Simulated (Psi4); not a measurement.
# HfO2 (SMILES [O]=[Hf]=[O]) at MN15/def2-QZVP (density fitting, core potential, sweep point 5)

What is the vertical electron affinity of HfO2 at MN15/def2-QZVP (density fitting, core potential, sweep point 5)? The job is set up through a Python script.

Program for the calculation: Psi4 1.11.

## (1) The structure to begin with

HfO2: 3 atoms, total charge 0, spin state singlet. SMILES: `[O]=[Hf]=[O]`. Geometry: a GFN2-xTB relaxation, a rough one for these elements and not checked as a minimum.

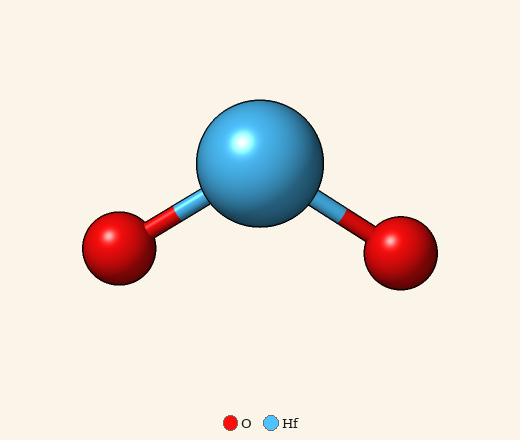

Viewed from a chosen angle; oxygen red, hafnium blue.

## (2) The energy at MN15/def2-QZVP (density fitting, core potential, sweep point 5)

The input, job.py:

```python
import psi4

psi4.set_memory(1600000000)
psi4.set_num_threads(1)
psi4.core.set_output_file('run.log', False)

m = psi4.geometry("""
0 1
O      1.31241479     2.42931852     0.78911184
Hf     0.63147088    -0.86919843     0.63693219
O     -1.94388568    -1.56012009    -1.42604403
units au
symmetry c1
""")

psi4.set_options(dict(puream=True, scf_type='df', dft_radial_points=99, dft_spherical_points=590))

e_tot = psi4.energy('mn15/def2-QZVP')
print(f'mn15/def2-QZVP energy: {e_tot:.10f} Eh')
```

Started as:

```bash
python job.py
```

run.log:

```text
[...]
    !!!  WARNING: ECP capability is in beta. Please check occupations closely.  !!!
[...]
  Running in c1 symmetry.
[...]
  Nuclear repulsion =   68.366085894076377
[...]
  Multiplicity = 1
[...]
  Nalpha       = 14
  Nbeta        = 14
[...]
    Number of basis functions: 186
[...]
   @DF-RKS iter   1:  -197.64216251255786   -4.27401e-01   8.25776e-03 ADIIS/DIIS
[...]
   @DF-RKS iter  10:  -198.42222109621247   -1.85334e-07   8.92811e-07 DIIS
[...]
    Orbital Energies [Eh]
    ---------------------
    Doubly Occupied:
       1A    -18.814749     2A    -18.814735     3A     -2.494375
       4A     -1.358258     5A     -1.353235     6A     -1.348780
       7A     -0.870652     8A     -0.845741     9A     -0.361098
      10A     -0.340797    11A     -0.338639    12A     -0.319222
      13A     -0.313969    14A     -0.280755
[...]
  @DF-RKS Final Energy:  -198.42222109621247
   => Energetics <=
    Nuclear Repulsion Energy =             68.3660858940763774
    One-Electron Energy =                -424.4894471109766982
    Two-Electron Energy =                 171.1582368740578204
    DFT Exchange-Correlation Energy =     -13.4570967533699601
    Empirical Dispersion Energy =           0.0000000000000000
    VV10 Nonlocal Energy =                  0.0000000000000000
    Total Energy =                       -198.4222210962124677
[...]
 Multipole Moments:
 ------------------------------------------------------------------------------------
     Multipole            Electronic (a.u.)      Nuclear  (a.u.)        Total (a.u.)
 ------------------------------------------------------------------------------------
 L = 1.  Multiply by 2.5417464519 to convert [e a0] to [Debye]
 Dipole X            :         18.0692465          -15.7697935            2.2994530
 Dipole Y            :        -17.6713384           15.4223567           -2.2489818
 Dipole Z            :         -0.0000108            0.0000000           -0.0000108
 Magnitude           :                                                    3.2164271
[...]
```

Standard output:

```text
mn15/def2-QZVP energy: -198.4222210962 Eh
```

It took 21 s on 1 thread of Intel Xeon 6975P-C (Granite Rapids), shared host; peak memory 1.2 GiB.

## (3) The doublet anion

The input, job.py:

```python
import psi4

psi4.set_memory(1600000000)
psi4.set_num_threads(1)
psi4.core.set_output_file('hfo2.out', False)

mol = psi4.geometry("""
-1 2
O      1.31241479     2.42931852     0.78911184
Hf     0.63147088    -0.86919843     0.63693219
O     -1.94388568    -1.56012009    -1.42604403
units bohr
symmetry c1
""")

options = {'basis': 'def2-QZVP', 'reference': 'uks', 'puream': True, 'scf_type': 'df', 'dft_radial_points': 99, 'dft_spherical_points': 590, 'maxiter': 150}
psi4.set_options(options)

e_tot, wfn = psi4.energy("mn15", molecule=mol, return_wfn=True)
print(f'mn15 energy: {e_tot:.10f} Eh')
```

Started as:

```bash
python job.py
```

hfo2.out:

```text
[...]
    !!!  WARNING: ECP capability is in beta. Please check occupations closely.  !!!
[...]
  Running in c1 symmetry.
[...]
  Nuclear repulsion =   68.366085894076377
[...]
  Multiplicity = 2
[...]
  Nalpha       = 15
  Nbeta        = 14
[...]
    Number of basis functions: 186
[...]
   @DF-UKS iter   1:  -197.69969855110460   -4.84937e-01   8.26728e-03 DIIS/ADIIS
[...]
   @DF-UKS iter  11:  -198.50073924268244   -6.95189e-07   6.98772e-07 DIIS
[...]
   @S^2 Observed:                7.519231595E-01
[...]
    Orbital Energies [Eh]
    ---------------------
    Alpha Occupied:
       1A    -18.616721     2A    -18.616707     3A     -2.271203
       4A     -1.138658     5A     -1.130959     6A     -1.125725
       7A     -0.675127     8A     -0.648714     9A     -0.166477
      10A     -0.146862    11A     -0.141480    12A     -0.125402
      13A     -0.122478    14A     -0.088994    15A     -0.034228
    Alpha Virtual:
      16A      0.118161    17A      0.133264    18A      0.170485
      19A      0.197016    20A      0.222434    21A      0.245974
      22A      0.249544    23A      0.282200    24A      0.325245
      25A      0.344899    26A      0.351455    27A      0.352563
[...]
  @DF-UKS Final Energy:  -198.50073924268244
   => Energetics <=
    Nuclear Repulsion Energy =             68.3660858940763774
    One-Electron Energy =                -430.2484777988324822
    Two-Electron Energy =                 176.9406695608451514
    DFT Exchange-Correlation Energy =     -13.5590168987714978
    Empirical Dispersion Energy =           0.0000000000000000
    VV10 Nonlocal Energy =                  0.0000000000000000
    Total Energy =                       -198.5007392426824424
[...]
 Multipole Moments:
 ------------------------------------------------------------------------------------
     Multipole            Electronic (a.u.)      Nuclear  (a.u.)        Total (a.u.)
 ------------------------------------------------------------------------------------
 L = 1.  Multiply by 2.5417464519 to convert [e a0] to [Debye]
 Dipole X            :         17.1705049          -15.7697935            1.4007114
 Dipole Y            :        -16.7925460           15.4223567           -1.3701893
 Dipole Z            :         -0.0000326            0.0000000           -0.0000326
 Magnitude           :                                                    1.9594415
[...]
```

On the terminal:

```text
mn15 energy: -198.5007392427 Eh
```

It took 37 s on 1 thread of Intel Xeon 6975P-C (Granite Rapids), shared host; peak memory 1.2 GiB.

## (4) Summary of results

At MN15/def2-QZVP (density fitting, core potential, sweep point 5):

| quantity | value |
| --- | --- |
| singlet HfO2: total energy | -198.42222 Eh |
| singlet HfO2: dipole moment | 8.18 D |
| singlet HfO2: HOMO energy | -7.64 eV |
| singlet HfO2: LUMO energy | -2.72 eV |
| singlet HfO2: HOMO–LUMO gap | 4.92 eV |
| doublet anion: total energy | -198.50074 Eh |
| doublet anion: HOMO energy (highest over α and β) | -0.93 eV |
| doublet anion: LUMO energy (lowest over α and β) | 2.32 eV |
| doublet anion: ⟨S²⟩ | 0.752 |
| vertical electron affinity (to the doublet anion) | 2.137 eV |

What this shows: At fixed nuclei the extra electron is bound by 2.14 eV (206 kJ/mol).
